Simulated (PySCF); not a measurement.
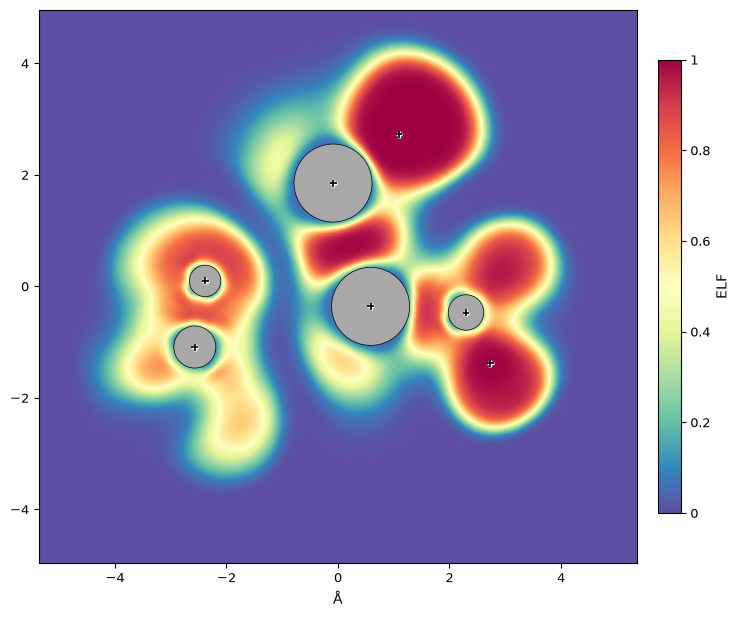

The ELF on a plane through atoms (crosses mark nuclei in the plane; grey discs cover the cores).

Theory: PySCF 2.14.0, PBE0/pcSseg-1, SCF density, gas phase, non-relativistic.

Candidates:
A. C$_{3}$H$_{9}$NO$_{3}$Si$_{2}$
B. C$_{6}$H$_{12}$FNSi
C. C$_{6}$H$_{14}$ClFSi

Which candidate gave the map?

Answer. Candidate A: C$_{3}$H$_{9}$NO$_{3}$Si$_{2}$ on the plane of atoms Si2, Si3 and H14, which holds N, Si, C, O and H. C–O (1.20 Å): the ELF peaks at about 0.85 between the atoms (a short, multiple covalent bond). Si–N (1.72 Å): the ELF peaks at about 0.90 between the atoms: a polar covalent bond.

Time and hardware: 3 timed runs behind this (PBE0/pcSseg-1 NMR shielding; inputs of 18 to 23 atoms) needed 91 s to 2.1 min of wall time each, on one thread of Arm Neoverse N1. The hosts were shared with other jobs, which can slow a run.
